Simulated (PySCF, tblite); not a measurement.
# C6H5FO: changes of charge

What do calculations give for the changes of charge of C6H5FO (`Oc1cccc(F)c1`)?

Programs: tblite 0.8.0 and PySCF 2.14.0, with routines of our own; each step states its level. All values are computed. Atoms count from 0.

## Step 1: The starting structure

13 atoms, charge 0, multiplicity 1; geometry from: start built from the parent or by distance geometry.

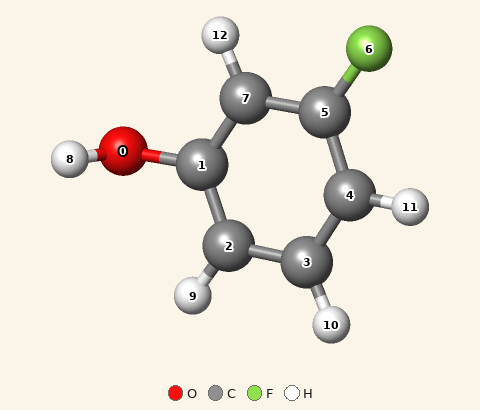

The starting geometry (oxygen red, carbon grey, fluorine green, hydrogen white).

## Step 2: Geometry optimisation with GFN2-xTB

What the job is given:

```
{"job": {"kind": "relax", "xc": "GFN2-xTB", "basis": "xTB"}, "charge": 0, "multiplicity": 1}
O      2.388200    -0.601100    -0.434200
C      1.026300    -0.278200    -0.247800
C      0.705900     1.039500    -0.302300
C     -0.633100     1.411900    -0.129200
C     -1.543400     0.414000     0.169000
C     -1.254200    -0.928700     0.240000
F     -2.170500    -1.872300     0.504300
C      0.107800    -1.262300     0.052700
H      3.020900    -0.528200     0.374100
H      1.444600     1.779000    -0.514700
H     -0.947900     2.432900    -0.171600
H     -2.582300     0.686800     0.311600
H      0.429100    -2.292300     0.112600
```

Launch:

```console
$ OMP_NUM_THREADS=1 python redox_run.py task.json out
```

The driver reads the jobs from task.json and runs them one after another.

Standard output:

```text
step      E/eV     max force
  0    -657.48071    2.464
  1    -657.67922    1.401
  2    -657.74980    0.838
  3    -657.80114    0.469
  4    -657.81866    0.275
  5    -657.82500    0.244
  6    -657.82995    0.171
  7    -657.83306    0.132
  8    -657.83489    0.114
  9    -657.83637    0.122
 10    -657.83824    0.140
 11    -657.84043    0.162
 12    -657.84298    0.188
 13    -657.84678    0.229
 14    -657.85344    0.444
 15    -657.86488    0.696
 16    -657.88678    0.853
 17    -657.91495    1.110
 18    -657.77791    3.359
 19    -657.93500    1.486
 20    -657.92586    1.189
 21    -657.99102    0.291
 22    -658.00471    0.433
 23    -658.01884    0.811
 24    -658.03103    0.323
 25    -658.03902    0.219
 26    -658.04571    0.231
 27    -658.05431    0.166
 28    -658.05787    0.182
 29    -658.06026    0.164
 30    -658.06269    0.171
 31    -658.06486    0.139
 32    -658.06791    0.097
 33    -658.07016    0.099
 34    -658.07219    0.081
 35    -658.07330    0.092
 36    -658.07417    0.115
 37    -658.07516    0.113
 38    -658.07623    0.073
 39    -658.07690    0.049
 40    -658.07723    0.069
 41    -658.07754    0.081
 42    -658.07798    0.087
 43    -658.07846    0.068
 44    -658.07884    0.042
 45    -658.07903    0.021
 46    -658.07910    0.019
 47    -658.07914    0.014
 48    -658.07917    0.012
 49    -658.07919    0.014
 50    -658.07921    0.018
 51    -658.07924    0.017
 52    -658.07927    0.010
```

Step by step: (not every step is listed)

| step | energy from step 0 (eV) | largest force (eV/Å) |
| --- | --- | --- |
| 0 | 0.0000 | 2.4645 |
| 1 | -0.1985 | 1.4012 |
| 2 | -0.2691 | 0.8381 |
| 3 | -0.3204 | 0.4688 |
| 4 | -0.3379 | 0.2751 |
| 5 | -0.3443 | 0.2441 |
| 6 | -0.3492 | 0.1708 |
| 7 | -0.3524 | 0.1322 |
| 8 | -0.3542 | 0.1141 |
| 11 | -0.3597 | 0.1620 |
| 14 | -0.3727 | 0.4437 |
| 17 | -0.4342 | 1.1100 |
| 20 | -0.4451 | 1.1888 |
| 23 | -0.5381 | 0.8109 |
| 26 | -0.5650 | 0.2306 |
| 29 | -0.5795 | 0.1638 |
| 32 | -0.5872 | 0.0973 |
| 35 | -0.5926 | 0.0922 |
| 38 | -0.5955 | 0.0728 |
| 41 | -0.5968 | 0.0814 |
| 44 | -0.5981 | 0.0424 |
| 47 | -0.5984 | 0.0137 |
| 48 | -0.5985 | 0.0121 |
| 49 | -0.5985 | 0.0140 |
| 50 | -0.5985 | 0.0176 |
| 51 | -0.5985 | 0.0170 |
| 52 | -0.5986 | 0.0095 |

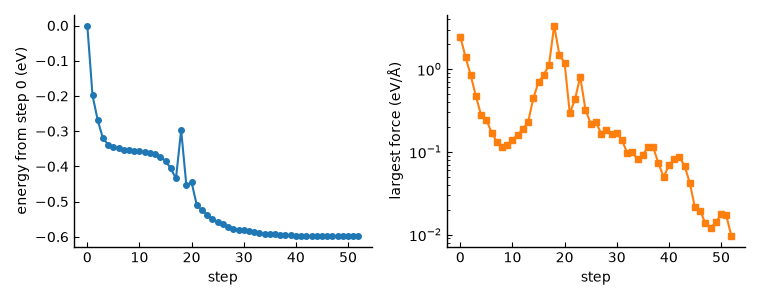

Energy and largest force along the relaxation.

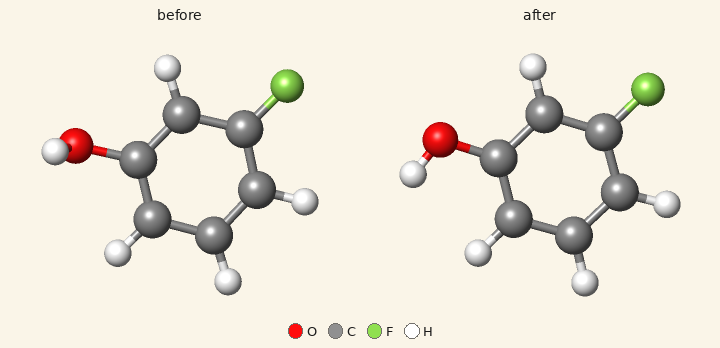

Before and after, at one scale.

Distances of close pairs at the start and the end, largest changes first:

| bond | before (Å) | after (Å) | change (Å) |
| --- | --- | --- | --- |
| O0–H8 | 1.029 | 0.965 | -0.064 |
| O0–C1 | 1.412 | 1.356 | -0.056 |
| C5–C7 | 1.415 | 1.380 | -0.035 |
| C1–C2 | 1.357 | 1.391 | +0.034 |
| C2–C3 | 1.401 | 1.383 | -0.017 |
| C2–H9 | 1.067 | 1.081 | +0.015 |
| C1–C7 | 1.379 | 1.391 | +0.012 |
| C3–H10 | 1.069 | 1.079 | +0.010 |

The end geometry stands in the next job.

## Step 3: Harmonic vibrations with GFN2-xTB

What the job is given:

```
{"job": {"kind": "ir", "xc": "GFN2-xTB", "basis": "xTB"}, "charge": 0, "multiplicity": 1}
O      2.363262    -0.789608    -0.159146
C      1.078533    -0.364086    -0.075147
C      0.731533     0.979658    -0.171624
C     -0.593312     1.365975    -0.074771
C     -1.591057     0.427043     0.115662
C     -1.225550    -0.904604     0.204856
F     -2.185932    -1.833731     0.388408
C      0.086619    -1.321051     0.115492
H      2.953598    -0.037973    -0.292550
H      1.502952     1.722353    -0.322420
H     -0.848020     2.412025    -0.147768
H     -2.628380     0.708389     0.192756
H      0.346978    -2.363417     0.190797
```

Standard output:

```text
mode    cm-1     km/mol
  1     214.8      0.01
  2     223.9      0.05
  3     310.6      1.24
  4     421.1      5.93
  5     436.7    163.07
  6     439.8     15.11
  7     484.7      2.94
  8     508.0      1.72
  9     574.6      0.05
 10     647.1      2.38
 11     734.5     10.25
 12     789.7     69.54
 13     866.9      5.72
 14     871.4      2.33
 15     919.0      0.02
 16     973.2    107.03
 17     990.7      3.32
 18    1111.3      0.78
 19    1121.5    181.93
 20    1156.3     53.51
 21    1183.5      5.61
 22    1253.7     31.01
 23    1304.8    144.45
 24    1340.5     24.25
 25    1457.4     16.43
 26    1475.2    144.97
 27    1594.4     55.74
 28    1609.4    154.02
 29    3069.3     27.28
 30    3097.7     23.89
 31    3120.5     12.51
 32    3131.4      3.11
 33    3516.0     24.52
ZPE 244.933  H(298)-E 264.402  G(298)-E 165.025 kJ/mol  S 333.31 J/(mol K)
```

The strongest bands and the atoms that carry them (share of the mass-weighted mode):

| cm⁻¹ | km/mol | atoms |
| --- | --- | --- |
| 437 | 163.1 | H8 88 % |
| 790 | 69.5 | H9 28 %, H11 24 %, H10 16 % |
| 973 | 107.0 | C7 16 %, H12 14 %, C2 13 %, O0 13 % |
| 1122 | 181.9 | H12 53 %, H8 15 % |
| 1305 | 144.4 | C1 30 %, C5 17 %, O0 12 %, H9 12 % |
| 1475 | 145.0 | C1 20 %, C3 19 %, C5 14 % |
| 1594 | 55.7 | C4 27 %, C1 27 %, C5 13 %, C2 11 % |
| 1609 | 154.0 | C7 24 %, C5 20 %, C3 20 %, C2 19 % |

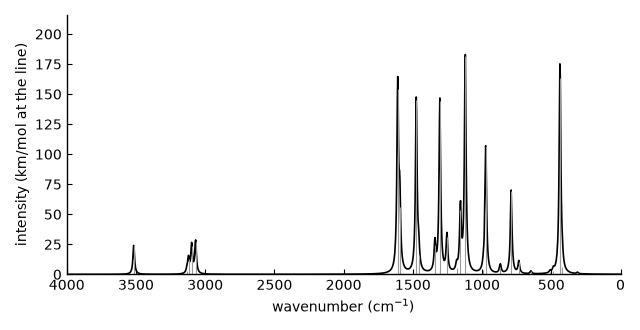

The infrared spectrum from these modes, unscaled. Lines are broadened to a width of 14 cm⁻¹ (Lorentzian).

## Step 4: Geometry optimisation at PBE0-D3(BJ)/def2-SVP

Settings changed since step 3:

```diff
@@ -1,2 +1,2 @@
-{"job": {"kind": "ir", "xc": "GFN2-xTB", "basis": "xTB"}, "charge": 0, "multiplicity": 1}
+{"job": {"xc": "PBE0", "basis": "def2-SVP", "d3": "d3bj", "grid": 1, "kind": "geom"}, "charge": 0, "multiplicity": 1}
 O      2.363262    -0.789608    -0.159146
```

Standard output:

```text
step   0  E = -405.97508447  max force = 0.012439
step   1  E = -405.97625359  max force = 0.002192
step   2  E = -405.97627821  max force = 0.000251
step   3  E = -405.97628610  max force = 0.000914
step   4  E = -405.97629529  max force = 0.001559
step   5  E = -405.97630448  max force = 0.000427
optimisation converged
```

Run time: 73 s. Hardware: 1 thread of Arm Neoverse V1, shared host; peak memory 0.53 GiB.

Relaxation path:

| step | energy from step 0 (eV) | largest force component (eV/Å) |
| --- | --- | --- |
| 0 | 0.0000 | 0.6396 |
| 1 | -0.0318 | 0.1127 |
| 2 | -0.0325 | 0.0129 |
| 3 | -0.0327 | 0.0470 |
| 4 | -0.0329 | 0.0802 |
| 5 | -0.0332 | 0.0220 |

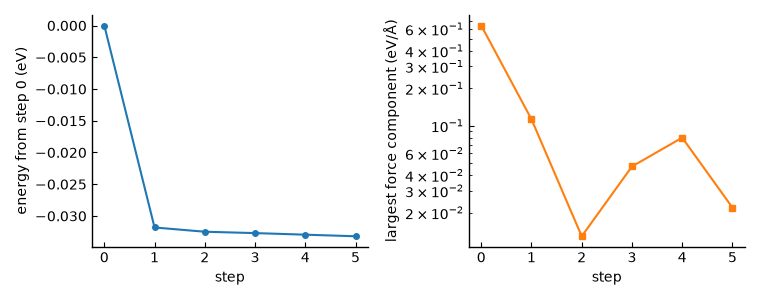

Energy and largest force along the relaxation.

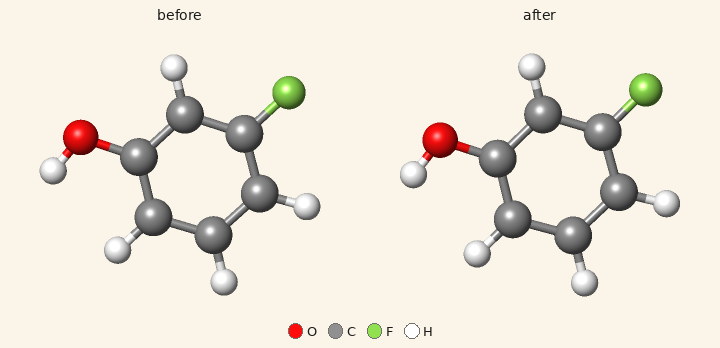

Before and after, at one scale.

Distances of close pairs at the start and the end, largest changes first:

| bond | before (Å) | after (Å) | change (Å) |
| --- | --- | --- | --- |
| C5–F6 | 1.349 | 1.332 | -0.017 |
| C3–H10 | 1.079 | 1.092 | +0.013 |
| C7–H12 | 1.077 | 1.090 | +0.013 |
| C4–H11 | 1.078 | 1.090 | +0.013 |
| C2–H9 | 1.081 | 1.094 | +0.012 |
| C2–C3 | 1.383 | 1.393 | +0.010 |
| C3–C4 | 1.383 | 1.392 | +0.009 |
| C1–C2 | 1.391 | 1.400 | +0.009 |

The next job starts from the end point, and lists it.

| at the end point | value |
| --- | --- |
| point group (found at 0.08 Å tolerance) | Cs |
| rotational constants (GHz, main isotopes) | 3.768, 1.801, 1.219 |
| dipole moment (D) | 2.70 |

## Step 5: Harmonic vibrations (C6H5FO): PBE0-D3(BJ)/def2-SVP

What the job is given:

```
{"job": {"xc": "PBE0", "basis": "def2-SVP", "d3": "d3bj", "grid": 2, "kind": "hessian"}, "charge": 0, "multiplicity": 1}
O      2.377553    -0.758167     0.053197
C      1.094995    -0.346189     0.024011
C      0.737670     1.005471    -0.050792
C     -0.608450     1.364467    -0.079466
C     -1.611432     0.399924    -0.035609
C     -1.227308    -0.935503     0.038457
F     -2.169941    -1.875606     0.079310
C      0.101647    -1.329139     0.069889
H      2.958943     0.008789     0.018554
H      1.515024     1.773714    -0.087906
H     -0.879605     2.420682    -0.138906
H     -2.670420     0.657968    -0.057827
H      0.369456    -2.383959     0.129340
```

Standard output:

```text
coarse grid: 11792 points
cycle   1  E = -405.8223648057  dE =  1.423e+00  |g| = 6.931e-01  |ddm| = 4.567e+00
cycle   2  E = -405.7671467459  dE =  5.522e-02  |g| = 9.002e-01  |ddm| = 1.538e+00
cycle   3  E = -405.9118259284  dE = -1.447e-01  |g| = 1.075e-01  |ddm| = 8.829e-01
cycle   4  E = -405.9143251027  dE = -2.499e-03  |g| = 3.346e-02  |ddm| = 1.458e-01
cycle   5  E = -405.9145789415  dE = -2.538e-04  |g| = 1.095e-02  |ddm| = 4.290e-02
cycle   6  E = -405.9146066265  dE = -2.768e-05  |g| = 3.448e-03  |ddm| = 1.556e-02
cycle   7  E = -405.9146095163  dE = -2.890e-06  |g| = 1.293e-03  |ddm| = 5.161e-03
final grid: 116920 points
cycle   8  E = -405.9762404802  dE = -2.202e-05  |g| = 8.681e-03  |ddm| = 3.514e-02
cycle   9  E = -405.9762214705  dE =  1.901e-05  |g| = 1.317e-02  |ddm| = 2.169e-02
cycle  10  E = -405.9762572153  dE = -3.574e-05  |g| = 8.708e-04  |ddm| = 1.310e-02
cycle  11  E = -405.9762573924  dE = -1.772e-07  |g| = 1.771e-04  |ddm| = 1.172e-03
cycle  12  E = -405.9762573976  dE = -5.192e-09  |g| = 1.045e-04  |ddm| = 3.249e-04
cycle  13  E = -405.9762574004  dE = -2.767e-09  |g| = 1.918e-05  |ddm| = 1.277e-04
cycle  14  E = -405.9762574005  dE = -8.572e-11  |g| = 7.012e-06  |ddm| = 2.883e-05
converged SCF energy = -405.9762574005

mode    cm-1
  1     229.7
  2     245.0
  3     339.2
  4     391.6
  5     471.2
  6     484.0
  7     524.2
  8     539.8
  9     640.8
 10     691.7
 11     762.2
 12     773.7
 13     865.4
 14     874.5
 15     983.9
 16     989.4
 17    1017.8
 18    1095.0
 19    1151.7
 20    1172.2
 21    1236.1
 22    1304.8
 23    1375.8
 24    1416.9
 25    1542.6
 26    1548.9
 27    1688.9
 28    1712.6
 29    3198.3
 30    3224.9
 31    3249.3
 32    3253.0
 33    3886.9
ZPE 256.492  H(298)-E 275.249  G(298)-E 177.107 kJ/mol  S 329.17 J/(mol K)
```

Run time: 9.2 min. Hardware: 1 thread of Arm Neoverse V1, shared host; peak memory 1.9 GiB.

Zero-point energy 256.49 kJ/mol (xTB gave 244.93).

## Step 6: Single point (C6H5FO): wB97X-D3(BJ)/ma-def2-TZVP

Geometry: PBE0-D3(BJ)/def2-SVP.

Settings changed since step 5:

```diff
@@ -1,2 +1,2 @@
-{"job": {"xc": "PBE0", "basis": "def2-SVP", "d3": "d3bj", "grid": 2, "kind": "hessian"}, "charge": 0, "multiplicity": 1}
+{"job": {"kind": "sp", "xc": "wB97X", "basis": "ma-def2-TZVP", "d3": "d3bj", "grid": 2}, "charge": 0, "multiplicity": 1}
 O      2.377553    -0.758167     0.053197
```

Standard output:

```text
coarse grid: 11792 points
cycle   1  E = -406.9089703035  dE =  1.872e+00  |g| = 7.224e-01  |ddm| = 3.529e+00
cycle   2  E = -406.9269351574  dE = -1.796e-02  |g| = 7.347e-01  |ddm| = 1.876e+00
cycle   3  E = -407.0079939937  dE = -8.106e-02  |g| = 7.341e-02  |ddm| = 8.016e-01
cycle   4  E = -407.0089669817  dE = -9.730e-04  |g| = 2.904e-02  |ddm| = 1.264e-01
cycle   5  E = -407.0091529214  dE = -1.859e-04  |g| = 7.925e-03  |ddm| = 5.250e-02
cycle   6  E = -407.0091663972  dE = -1.348e-05  |g| = 1.773e-03  |ddm| = 1.415e-02
cycle   7  E = -407.0091672344  dE = -8.371e-07  |g| = 7.531e-04  |ddm| = 5.404e-03
final grid: 116920 points
cycle   8  E = -406.9951747453  dE = -6.524e-05  |g| = 5.547e-03  |ddm| = 1.114e-01
cycle   9  E = -406.9951752504  dE = -5.051e-07  |g| = 5.317e-03  |ddm| = 1.019e-02
cycle  10  E = -406.9951791415  dE = -3.891e-06  |g| = 4.689e-04  |ddm| = 3.876e-03
cycle  11  E = -406.9951791790  dE = -3.753e-08  |g| = 1.815e-04  |ddm| = 8.455e-04
cycle  12  E = -406.9951791872  dE = -8.160e-09  |g| = 3.241e-05  |ddm| = 2.810e-04
converged SCF energy = -406.9951791872
```

Run time: 28 s. Hardware: 1 thread of Arm Neoverse V1, shared host; peak memory 1.3 GiB.

## Step 7: Single point (C6H5FO+ (doublet)): wB97X-D3(BJ)/ma-def2-TZVP

Geometry: PBE0-D3(BJ)/def2-SVP, that of another charge or spin state.

Settings changed since step 6:

```diff
@@ -1,2 +1,2 @@
-{"job": {"kind": "sp", "xc": "wB97X", "basis": "ma-def2-TZVP", "d3": "d3bj", "grid": 2}, "charge": 0, "multiplicity": 1}
+{"job": {"kind": "sp", "xc": "wB97X", "basis": "ma-def2-TZVP", "d3": "d3bj", "grid": 2}, "charge": 1, "multiplicity": 2}
 O      2.377553    -0.758167     0.053197
```

Standard output:

```text
final grid: 116920 points
cycle   1  E = -406.6724868117  dE = -3.005e-09  |g| = 2.548e-05  |ddm| = 5.490e-05
converged SCF energy = -406.6724868117
```

It took 2.6 min on 1 thread of Arm Neoverse V1, shared host; peak memory 1.6 GiB.

(Continued in part 2 of 3.)
